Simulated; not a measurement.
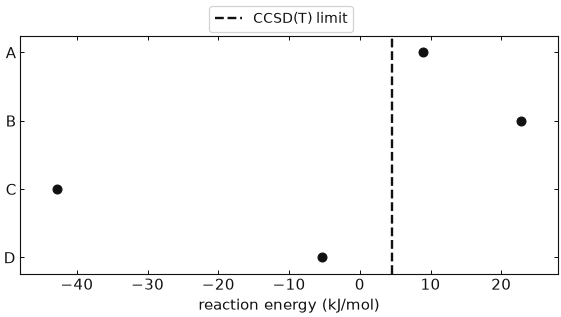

Electronic reaction energy of CH₅AlClFOSi (O[Si](F)([AlH2])CCl) + H₂ ([H][H]) → AlSiH₄OF (O[SiH](F)[AlH2]) + CH₃Cl (CCl) (SMILES in brackets) at several levels (functionals in def2-TZVPP unless a basis is named), isolated molecules at PBE0-D4 triple-zeta geometries, minima by their frequencies, no zero-point or thermal terms. The line is frozen-core CCSD(T) at the basis limit (MP2 extrapolated from triple and quadruple zeta, plus CCSD(T) less MP2 in a smaller set). The distance of MP2/def2-QZVPP and CCSD(T)/def2-SVP to the limit includes basis error.

Question: The letters stand for CCSD(T)/def2-SVP, HF/def2-limit, LDA (SPW92) and MP2/def2-QZVPP. Which is which?

Answer: A: MP2/def2-QZVPP (8.9 kJ/mol); B: LDA (SPW92) (22.8 kJ/mol); C: HF/def2-limit (−42.8 kJ/mol); D: CCSD(T)/def2-SVP (−5.3 kJ/mol).

Note: one conformer of each flexible molecule.
